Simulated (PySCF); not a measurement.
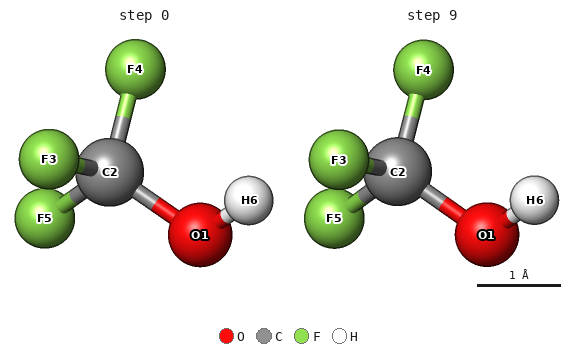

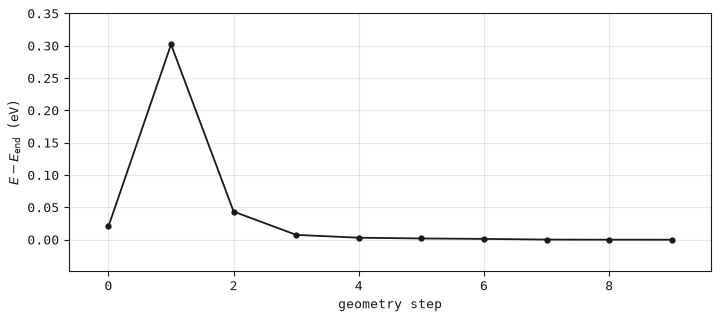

First and last geometry of a relaxation of CHF3O, with the history of the run. The picture is a ball-and-stick view, seen from a free direction.

The start comes from GFN2-xTB. Its atoms were then displaced at random by about 0.01 Å.

Theory: PBE0-D3(BJ)/def2-SVP geometry optimisation, gas phase in PySCF. 

Question: What do the curves and the structures tell?

Answer: It converged. The energy falls by 0.021 eV in 9 geometry steps. The atom that moves furthest after the best rigid fit is H6 (0.029 Å). By element the largest moves are H 0.029 Å, F 0.026 Å, O 0.019 Å, C 0.007 Å. Near-neighbour distances that change, for instance: O1–C2 1.349 → 1.338 Å, C2–F4 1.347 → 1.337 Å, C2–F5 1.325 → 1.318 Å, C2–F3 1.344 → 1.338 Å.

Timing: the PBE0-D3(BJ)/def2-SVP geometry optimisation behind this (6 atoms in its input) took 15 s of wall time on one thread of Arm Neoverse V1, with a peak memory of 0.32 GiB. The host was shared with other jobs, which can slow a run.
